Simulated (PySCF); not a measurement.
# C2H8Ge2N2: NMR shielding calculation

- system: C2H8Ge2N2, SMILES N#C[CH2][GeH2][NH][GeH3]
- method: GIAO PBE0/pcSseg-1 NMR shielding, non-relativistic, gas phase (PySCF 2.14.0)

The geometry comes from this level: GFN2-xTB, NEB image 2 of 0 to 8. It belongs to a series of runs on one base structure; here: NEB image 2 of 0 to 8. Figures and captions count atoms from 1; the log counts them from 0 in places.

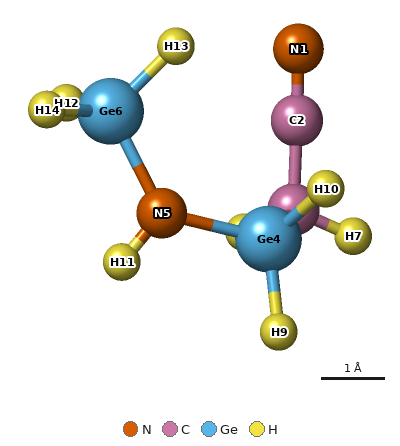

**Figure 1.** The structure (ball-and-stick view, seen at a tilt; atoms are numbered from 1 in the order of the input). Sticks mark near contacts. Bond lengths as drawn: C–C 1.43 Å, C–Ge 2.01 Å, C–H 1.09 Å, C–N 1.15 Å, Ge–H 1.48 to 1.51 Å, Ge–N 1.81 to 1.83 Å and H–N 1.01 Å.

### Input
```
{"job": {"kind": "nmr", "xc": "PBE0", "basis": "pcSseg-1", "pop": false}, "charge": 0, "multiplicity": 1}
N     -1.421200     1.235800     2.033700
C     -1.626300     0.403100     1.274700
C     -1.812800    -0.590500     0.268500
Ge    -0.628800    -0.048000    -1.264700
N      1.120600    -0.295400    -0.871400
Ge     2.049400     0.393100     0.542800
H     -2.858400    -0.622500    -0.040300
H     -1.523100    -1.568700     0.657300
H     -0.918600    -0.874100    -2.494200
H     -0.839900     1.416500    -1.521600
H      1.533100    -1.127600    -1.266300
H      2.039800    -0.562700     1.702900
H      1.425700     1.690100     0.898100
H      3.459800     0.550300     0.058200
```

The first line tells a small driver script what to run in PySCF; the rest is the geometry in Å.

Run on 1 CPU thread, shared host.

Launch command:
```bash
OMP_NUM_THREADS=1 python <driver script> task.json out
```

### The program's output
```
coarse grid: 55208 points
cycle   1  E = -4343.1640031876  dE = -7.502e-01  |g| = 1.311e+00  |ddm| = 3.665e+00
cycle   2  E = -4342.9275759449  dE =  2.364e-01  |g| = 1.627e+00  |ddm| = 1.682e+00
cycle   3  E = -4343.2669715375  dE = -3.394e-01  |g| = 4.766e-01  |ddm| = 1.321e+00
cycle   4  E = -4343.3131543336  dE = -4.618e-02  |g| = 1.197e-01  |ddm| = 3.548e-01
cycle   5  E = -4343.3151489998  dE = -1.995e-03  |g| = 4.852e-02  |ddm| = 1.036e-01
cycle   6  E = -4343.3156557999  dE = -5.068e-04  |g| = 5.425e-03  |ddm| = 3.952e-02
cycle   7  E = -4343.3156605981  dE = -4.798e-06  |g| = 1.658e-03  |ddm| = 5.762e-03
final grid: 113456 points
cycle   8  E = -4343.3156442598  dE =  3.708e-08  |g| = 1.886e-03  |ddm| = 3.583e-03
cycle   9  E = -4343.3156435302  dE =  7.296e-07  |g| = 2.741e-03  |ddm| = 3.494e-03
cycle  10  E = -4343.3156447978  dE = -1.268e-06  |g| = 7.610e-04  |ddm| = 2.192e-03
cycle  11  E = -4343.3156449198  dE = -1.220e-07  |g| = 7.141e-05  |ddm| = 5.010e-04
cycle  12  E = -4343.3156449207  dE = -9.113e-10  |g| = 1.254e-05  |ddm| = 6.089e-05
```

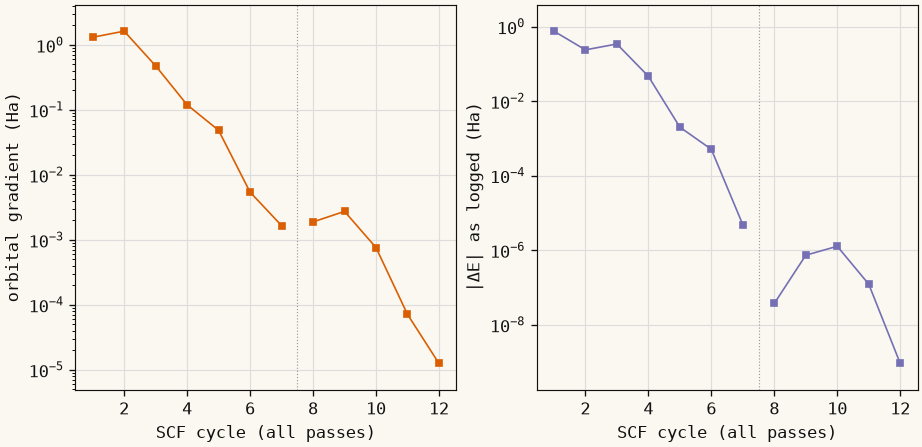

**Figure 2.** Convergence of the self-consistent field: orbital gradient and size of the energy change against the SCF cycle. The dotted line marks the change from a coarse to the final integration grid. The first 7 cycles use a coarse grid, the final grid takes over at cycle 8, and the field converges after 12 cycles in all.

```
converged SCF energy = -4343.3156449207

GIAO shielding tensors (ppm)
atom      isotropic    diamagn.    paramagn.     s11        s22        s33       span
  0 N      -32.600     340.984    -373.584   -209.822   -180.254    292.277    502.099
  1 C       62.601     262.670    -200.069    -55.345    -46.193    289.341    344.686
  2 C      182.514     255.511     -72.998    178.499    182.459    186.583      8.084
  3 Ge    1385.986    2756.324   -1370.338   1249.695   1400.740   1507.525    257.830
  4 N      274.946     329.757     -54.812    253.645    261.592    309.600     55.954
  5 Ge    1462.416    2757.451   -1295.035   1347.752   1403.095   1636.400    288.647
  6 H       30.153      28.053       2.100     24.675     27.524     38.259     13.584
  7 H       30.072      30.823      -0.751     26.477     27.323     36.417      9.940
  8 H       26.731      29.139      -2.408     19.687     21.772     38.735     19.047
  9 H       26.788      30.025      -3.237     20.229     22.296     37.839     17.610
 10 H       32.460      33.755      -1.295     20.968     29.974     46.438     25.469
 11 H       26.888      30.468      -3.580     19.703     22.613     38.349     18.646
 12 H       26.944      31.277      -4.333     20.153     23.784     36.894     16.741
 13 H       27.081      29.058      -1.978     19.606     22.255     39.382     19.776
```

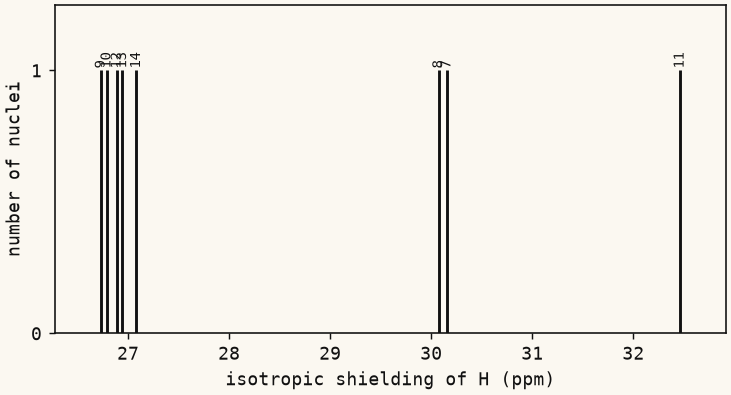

**Figure 3.** Isotropic shieldings of the hydrogen nuclei in this fixed geometry, labelled by atom number; shielding grows to the right, so chemical shift grows to the left. The least shielded is H9 (26.7 ppm), the most shielded H11 (32.5 ppm).

### Summary

- outcome: converged
- total energy: −4343.315645 hartree
- HOMO: −7.23 eV
- LUMO: 0.19 eV
- dipole moment: 4.10 D
- isotropic shielding, N: −32.6 to 274.9 ppm
- isotropic shielding, C: 62.6 to 182.5 ppm
- isotropic shielding, Ge: 1386.0 to 1462.4 ppm
- isotropic shielding, H: 26.7 to 32.5 ppm
- wall time: 90 s
- peak memory: 0.89 GiB

### Notes

Spin–orbit coupling is left out, which matters for the heavy atoms.

Hardware: one thread of Intel Xeon at 2.5 GHz. The machine was shared with other jobs.
